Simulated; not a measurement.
## Electronic structure of CH$_{6}$O$_{4}$Ti (SMILES C[O][Ti]([OH])([OH])[OH]) in real space

The calculation's input:

```
crystal:
  periodic: [false, false, false]
  atoms:
    - {symbol: C, position_ang: [-0.179286, -1.428325, 1.635235]}
    - {symbol: O, position_ang: [0.098823, -0.903188, 0.376086]}
    - {symbol: Ti, position_ang: [0.218297, 0.510760, -0.686974]}
    - {symbol: O, position_ang: [1.965403, 0.745722, -1.104661]}
    - {symbol: O, position_ang: [-0.777358, 0.274745, -2.173198]}
    - {symbol: O, position_ang: [-0.407232, 1.977487, 0.158854]}
    - {symbol: H, position_ang: [0.736688, -1.823160, 2.086095]}
    - {symbol: H, position_ang: [-0.902682, -2.245536, 1.547704]}
    - {symbol: H, position_ang: [-0.594868, -0.662138, 2.298481]}
    - {symbol: H, position_ang: [2.367315, 1.481438, -1.568316]}
    - {symbol: H, position_ang: [-1.261806, -0.482848, -2.500805]}
    - {symbol: H, position_ang: [-1.186394, 2.499844, -0.034498]}
basis:
  gaussian: {orbitals: def2-TZVPP}
hamiltonian: {xc: pbe0, dispersion: d4}
output: {orbitals: {seedname: orbitals}}
```

Run with:

```sh
dft run in.yaml --threads 4 --pin off --events-out ev --progress --plain --max-ram 11315MiB
```

Geometry: PBE0-D4/def2-TZVP.

Computed with an electronic-structure code, RKS PBE0-D4/def2-TZVPP.

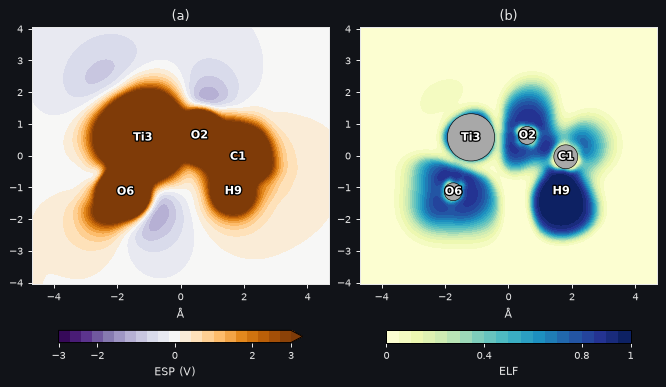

Figure 1. (a) electrostatic potential; (b) ELF on the plane of atoms O2, C1 and H9. Grey discs cover the atomic cores in the ELF map.

Describe what can be read from this map.

Answer.
- Atoms in the plane: C, O, Ti and H.
- C–O (1.39 Å): the ELF peaks at about 0.85 between the atoms, as expected for a polar covalent bond.
- Ti–O (1.77 Å): the ELF peaks at about 0.85 in the valence shell of O, 0.5 Å from its nucleus, and is about 0.25 at the midpoint.
- C–H (1.10 Å): the ELF climbs to about 1 towards the hydrogen, as it does in any bond to H (a covalent bond by its length).
- In this plane, outside the dense part of the molecule, the potential is most negative (−1.2 V) near O6.

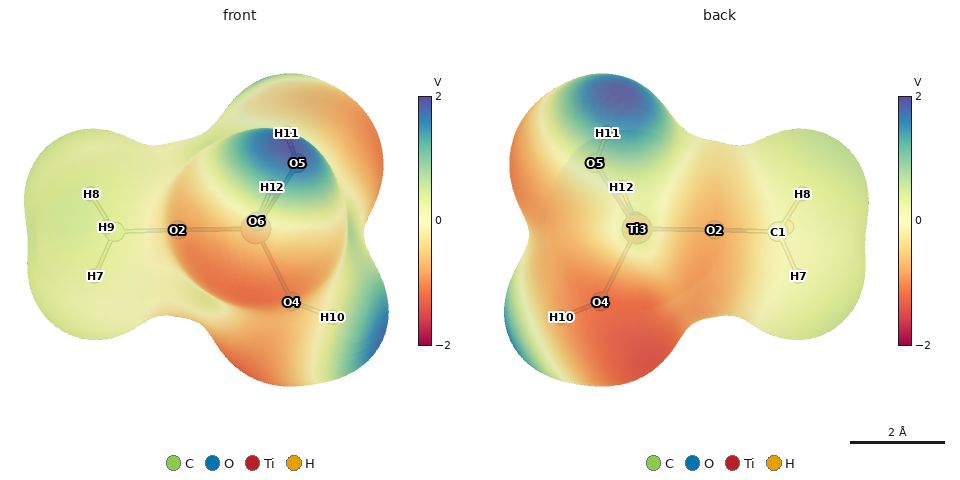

Figure 2. The molecular electrostatic potential painted on the density surface at 0.001 e/bohr³, seen from the front and from behind; the colour scale runs from red (negative) to blue (positive).

Where is the surface potential most negative and most positive?

Answer. The most negative region (about −1.4 V) lies over O4, the most positive (about +1.9 V) over H11 and H12. O4 is a likely acceptor of a hydrogen bond.

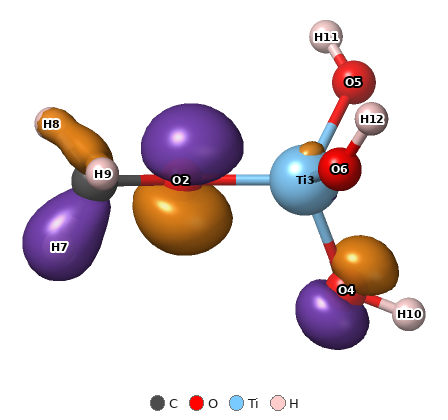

Figure 3. The HOMO at ±0.2 Å⁻³ᐟ² (orange and purple are the two phases), seen at an oblique angle.

What is the character of this orbital?

Answer. By Hirshfeld shares it lies mainly on O2 (about 45 %), O4 (about 15 %), C1 (about 10 %), H7 (about 10 %) and Ti3 (about 5 %). Its energy is −8.27 eV.

The PBE0-D4/def2-TZVPP single point behind this (12 atoms in its input) took 6.5 s (wall time) on 4 threads of Arm Neoverse V2. The host was shared, and the program was a development build.
